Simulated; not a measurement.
# Run report: SrCl₂, single-point calculation

- system: SrCl₂ (Fm-3m, 3 atoms in the cell)
- method: DFT PBE, scalar-relativistic, plane waves, PAW, no spin polarisation

It belongs to a series of runs on one base structure; here: volume 28.646 Å³/atom. Figures and captions count atoms from 1; the log counts them from 0 in places.

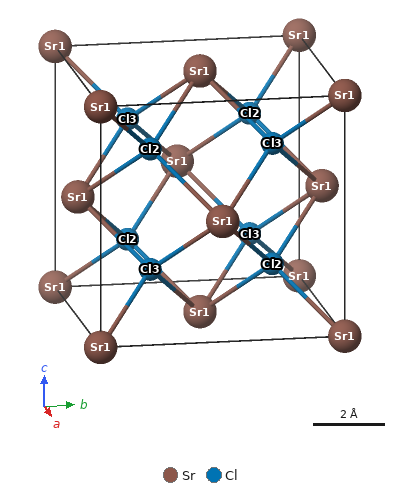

**Figure 1.** The structure (ball-and-stick view of the cell 4 times as large as that of the calculation, set on its symmetry axes, seen slightly off an axis; atoms are numbered from 1 in the order of the input). An atom can appear more than once, as a periodic image. Near neighbours in the periodic cell (some may lie outside the picture): Sr has 8 Cl at 3.03 Å; Cl has 4 Sr at 3.03 Å.

## Summary

- outcome: converged
- space group (tolerance 0.01 Å): Fm-3m (225)
- electrons treated: 24
- free energy: −5710.7298 eV
- Fermi energy: 5.632 eV
- gap on the k-point mesh: 5.30 eV
- pressure: 0.54 GPa
- largest force (length of the vector): under 0.001 eV/Å
- hardware: 8 threads of Arm Neoverse V2, 24 GiB of memory available, shared host
- wall time: 0.57 s (CPU time 3 s)
- peak memory: 0.39 GiB

## Input file
```yaml
crystal:
  lattice:
    - [0.0, 3.5025718716, 3.5025718716]
    - [3.5025718716, 0.0, 3.5025718716]
    - [3.5025718716, 3.5025718716, 0.0]
  atoms:
    - { symbol: Sr, position: [0.0, 0.0, 0.0] }
    - { symbol: Cl, position: [0.25, 0.25, 0.25] }
    - { symbol: Cl, position: [0.75, 0.75, 0.75] }
basis:
  ecutwfc: 420
  ecutrho_ratio: 4
kpoints:
  mp_grid: { grid: [8, 8, 8] }
hamiltonian:
  xc: pbe
scf:
  occupations: { method: gaussian, width: 0.05 }
output:
  forces: true
  stress: true
  eigenvalues: true
```

Launch command:
```bash
dft run input.yaml --threads 8 --pin off --max-ram 15360MiB --backend cpu --events-out ev --progress --plain --runs-dir out
```

## Output
```
Engine: dft, aarch64-unknown-linux-gnu
Pseudopotentials: kind: paw
Pseudopotential: Sr, paw, valence charge 10, recommended cutoff 420 eV (normal), Sr.paw
Pseudopotential: Cl, paw, valence charge 7, recommended cutoff 420 eV (normal), Cl.paw
Functional definition: PBE
  parameter kappa = 0.804
  parameter beta = 0.06672455060314922
  exchange = pbe_x(kappa = kappa, mu = beta*pi^2/3)
  correlation = pbe_c(beta = beta)
Crystal: 3 atoms, lattice volume = 85.939 Å³
Basis set: ecut = 420 eV, 1687 PW (Γ), exchange–correlation on 72×72×72 points (8 copies of the dense FFT grid, shifted against one another)
Bands: 16, of which v1, the nominal top of the filled ones, is band 12 counted from 1 (11 counted from 0)
Symmetry: 48 space group operations
Space group: Fm-3m (ITA 225), of the structure as read, at distance tolerance 4.4e-5 Å
k-points: 29 of 512
Non-local potential: Sr, projectors of the file, l = 0: 3, l = 1: 2, l = 2: 2
Non-local potential: Cl, projectors of the file, l = 0: 2, l = 1: 2, l = 2: 2
PAW form: soft (Blöchl's): semilocal exchange-correlation on the pseudo side does not see the compensation charge
PAW one-centre angular grid: Sr, 110 points (default); XC on 64 Gauss nodes
PAW one-centre angular grid: Cl, 110 points (default); XC on 64 Gauss nodes
Initial density: superposition of atomic densities (neutral atoms: chi_scale 0, normalization atom), corrected by the library's trained network
Initial wavefunctions: pseudopotential atomic-orbital guess
Functional: x = pbe(κ = 0.804, μ = 0.2195149727645171), c = pbe(β = 0.06672455060314922)
SCF iter   1: F=—  HF=-5710.728618 eV  |F-HF|=—  |Δ(HF+E_count)|=         —  Δρ=3.64e-4  dr2=7.18e-5  ethr=1.77e-3  ⟨swp⟩=9.5  Hψ=3388  notcnv=0
preconditioner: auto → none  [insulator: Δε(μ)=5.295 eV  Ē_g=14.049 eV  σ=0.050 eV  W_gap=1.00  n_scr=14 (ndim 8)  ℏωp=18.8 eV  f_vac=0.093  D(μ)=0.00/eV (n_scr^D=0)  ε∞_Penn≈2.8]
SCF iter   2: F=—  HF=-5710.729733 eV  |F-HF|=—  |Δ(HF+E_count)|=   1.12e-3  Δρ=1.95e-4  dr2=1.76e-5  ethr=2.99e-7  ⟨swp⟩=3.4  Hψ=1395  notcnv=0
SCF iter   3: F=—  HF=-5710.729759 eV  |F-HF|=—  |Δ(HF+E_count)|=   2.59e-5  Δρ=1.06e-4  dr2=3.39e-6  ethr=7.33e-8  ⟨swp⟩=2.0  Hψ=640  notcnv=0
SCF iter   4: F=—  HF=-5710.729793 eV  |F-HF|=—  |Δ(HF+E_count)|=   3.38e-5  Δρ=2.10e-5  dr2=3.36e-7  ethr=1.41e-8  ⟨swp⟩=2.0  Hψ=815  notcnv=0
iter 5 did not close the SCF: its close was put off for the readings that it lacked (scf_convergence_deferred on its scf_iter line)
SCF iter   5: F=-5710.729793 eV  HF=-5710.729793 eV  |F-HF|=1.60e-8  |Δ(HF+E_count)|=   5.19e-9  Δρ=1.07e-5  dr2=7.99e-8  ethr=1.40e-9  ⟨swp⟩=2.9  Hψ=801  notcnv=0
SCF iter   6: F=-5710.729793 eV  HF=-5710.729793 eV  |F-HF|=2.27e-9  |Δ(HF+E_count)|=   8.41e-9  Δρ=4.35e-6  dr2=1.27e-8  ethr=3.33e-10  ⟨swp⟩=4.0  Hψ=2173  notcnv=0
SCF 1 converged in 6 iterations: F = -5710.729793 eV  dr2 = 1.27e-8
  greatest PAW one-centre occupation: 0.986 electrons in one spin orbital (limit 2), on the Sr atom at site 0 (counted from 0), in its partial waves of l = 0
SCF converged after 6 iterations
Free energy (F): -5710.729793 eV
Harris-Foulkes:  -5710.729793 eV  (|F-HF|=2.27e-9)
Internal energy: -5710.729793 eV  (E = F + TS)
E sigma→0 (E₀):  -5710.729793 eV
Fermi energy:    5.631905 eV
--- Per-component energies (eV) ---
  E_band       = -149.656536
  E_kinetic    = 568.213533
  E_local      = -1189.439879  (includes V_loc(G=0)·N_el)
  E_nonlocal   = 258.774792
  E_hartree    = 327.572327
  E_xc         = -388.925861
  E_vxc        = -407.815575  (∫ρ·V_xc dr)
  E_paw        = -4013.349567  (= ΣΔE_a)
  E_vpaw       = -34.536713  (= ΣTr[D̂ρ^β])
  E_aug_tail   = 0.000180  (compensation charges beyond the density's cutoff)
  E_ewald      = -1273.575317
  E_smearing   = -0.000000  (= −TS)
  E_closure    = 0.000000  (closes the sum)
  Σ components = -5710.729793   (vs F -5710.729793, Δ=0.00e0)
--- Forces (eV/Å), atoms counted from 1 ---
  atom   1  Sr    -0.00000000     0.00000000     0.00000000
  atom   2  Cl     0.00000000     0.00000000     0.00000000
  atom   3  Cl    -0.00000000     0.00000000     0.00000000
  max |Σ_I F_I| component: 1.73e-18 eV/Å
--- Stress (GPa, compression-positive) ---
        0.536240       0.000000       0.000000
        0.000000       0.536240      -0.000000
        0.000000      -0.000000       0.536240
  P = ⅓ Tr σ = 0.5362 GPa (5.362 kbar)
--- Band table (eV; the first three rows and the last of 29) ---
  k-point 0: bands = ["-29.8795", "-11.8696", "-11.8696", "-11.8696", "-10.2780", "-9.4544", "0.9078", "0.9078", "0.9078", "2.6543", "2.6543", "2.6543", "8.2795", "9.0904", "9.0904", "11.9360"]
  k-point 1: bands = ["-29.8791", "-11.9198", "-11.8716", "-11.8716", "-10.1915", "-9.4875", "0.9644", "0.9644", "1.0129", "2.4710", "2.5699", "2.5699", "8.6284", "9.2112", "9.2112", "11.1939"]
  k-point 2: bands = ["-29.8780", "-12.0228", "-11.8762", "-11.8762", "-10.0130", "-9.5510", "1.1200", "1.1200", "1.2618", "2.0805", "2.3571", "2.3571", "9.3888", "9.4677", "9.4677", "10.7280"]
  k-point 28: bands = ["-29.8756", "-12.0578", "-12.0578", "-11.9012", "-9.6403", "-9.6403", "0.5644", "0.8013", "1.7978", "1.7978", "2.6827", "2.8844", "9.2113", "9.9822", "10.1797", "10.1797"]
```

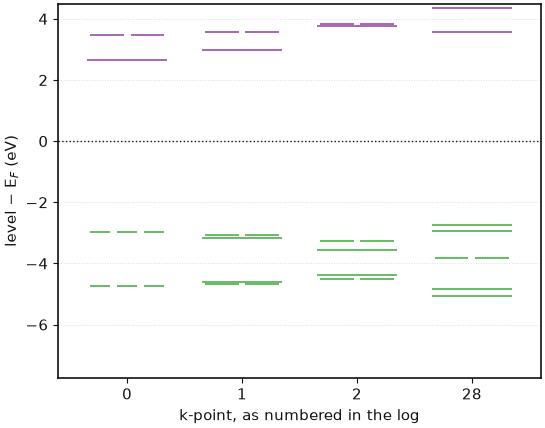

**Figure 2.** Kohn–Sham levels near the Fermi level (dotted) at the few k-points that the log prints; levels within 0.02 eV of each other stand side by side. Among these points the highest filled and lowest empty levels are 5.40 eV apart; the gap on the full mesh, 5.30 eV, has an edge at a point that isn't printed.
